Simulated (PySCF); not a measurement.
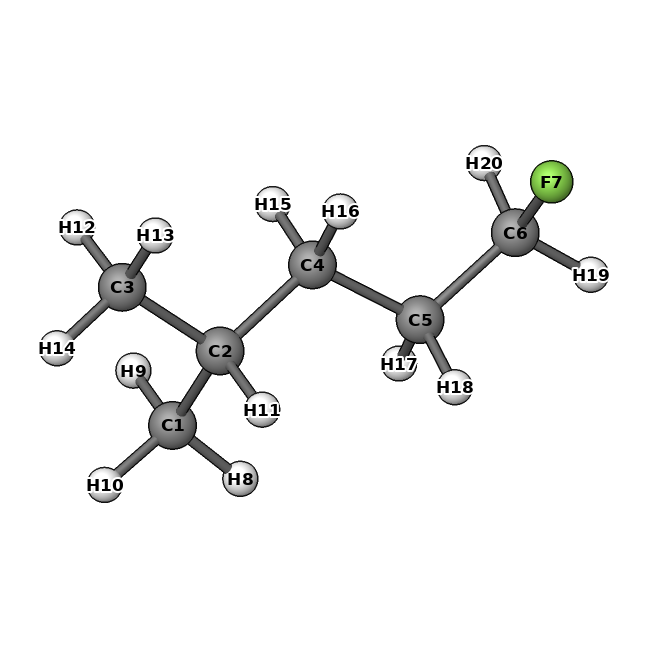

The questions are on isotropic NMR shieldings of the H atoms. The computed structure is the end point of a PBE0-D3(BJ)/def2-SVP optimisation. No frequency run is at hand to confirm it as a minimum. Method: GIAO mPW1PW91/pcSseg-1 NMR shielding, non-relativistic, gas phase (PySCF 2.14.0).

Give the isotropic NMR shieldings of the H atoms atom by atom.

| atom | σ (ppm) |
| --- | --- |
| H8 | 30.09 |
| H9 | 30.94 |
| H10 | 30.35 |
| H11 | 30.10 |
| H12 | 30.58 |
| H13 | 30.18 |
| H14 | 30.23 |
| H15 | 30.75 |
| H16 | 29.54 |
| H17 | 30.07 |
| H18 | 29.85 |
| H19 | 26.70 |
| H20 | 27.09 |

Cost: the mPW1PW91/pcSseg-1 NMR shielding run behind this (20 atoms in its input) needed 21 s of wall time on one thread (processor not recorded).
